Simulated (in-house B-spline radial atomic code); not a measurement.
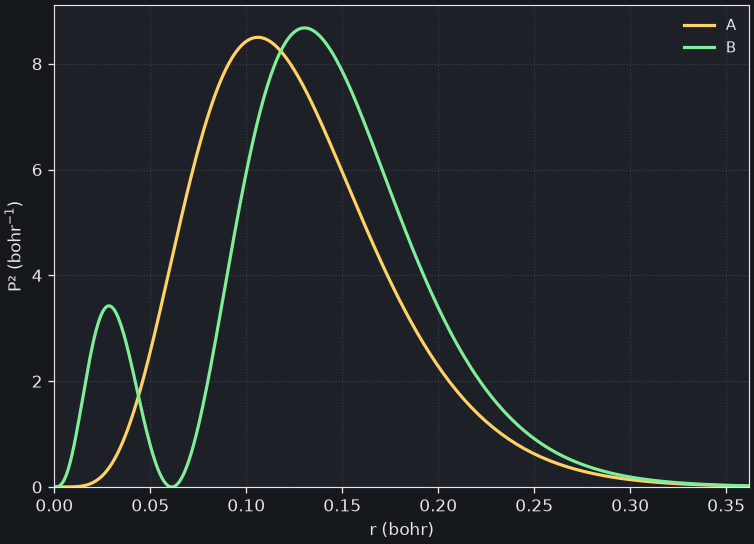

Am⁶⁹⁺ (Z = 95, 26 electrons); electrons: [Ar] 3d8 (high spin). Level of theory: scalar-relativistic (spin-free one-electron X2C) exchange-only LDA (Slater), spin-polarised, spherical fractional occupations, Fermi nucleus, basis-set limit. Computed with an in-house B-spline radial code. Radial functions and radii carry no picture-change correction.

The plot shows the radial probability densities P² of 3d up and 3p up.

Which curve belongs to which orbital?

Answer. A is 3d up; B is 3p up. 3d up: outer maximum at 0.106 bohr, ⟨r⟩ = 0.127 bohr, 0 nodes, eigenvalue −8412 eV; 3p up: outer maximum at 0.130 bohr, ⟨r⟩ = 0.139 bohr, 1 node, eigenvalue −9351 eV.

The run behind this took 0.16 s of wall time on one thread (processor not recorded).
